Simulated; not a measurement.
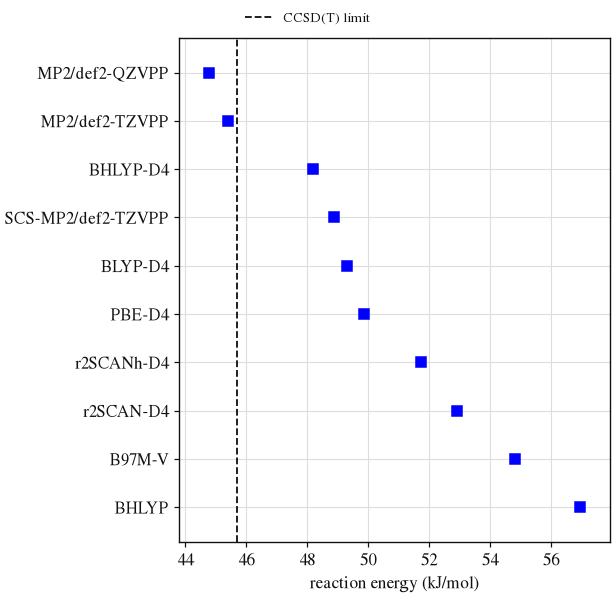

Electronic reaction energy of CH₅FSi (C[SiH2]F) + BSiH₅O (OB[SiH3]) → CH₉BOSi₂ (C[SiH2]OB[SiH3]) + HF (F) (SMILES in brackets) at several levels (functionals in def2-TZVPP unless a basis is named), isolated molecules at PBE0-D4 triple-zeta geometries, minima by their frequencies, no zero-point or thermal terms. The line is frozen-core CCSD(T) at the basis limit (MP2 extrapolated from triple and quadruple zeta, plus CCSD(T) less MP2 in a smaller set). No dispersion term is added to BHLYP. The distance of MP2/def2-QZVPP, MP2/def2-TZVPP and SCS-MP2/def2-TZVPP to the limit includes basis error.

**Which level comes closest to the line (CCSD(T) limit), and which misses most?**

Closest MP2/def2-TZVPP (45.4 kJ/mol), against 45.7 kJ/mol; farthest BHLYP (57.0 kJ/mol).

**What range do the values span, the line included?**

From 44.8 kJ/mol (MP2/def2-QZVPP) to 57.0 kJ/mol (BHLYP).

Note: one conformer of each flexible molecule.
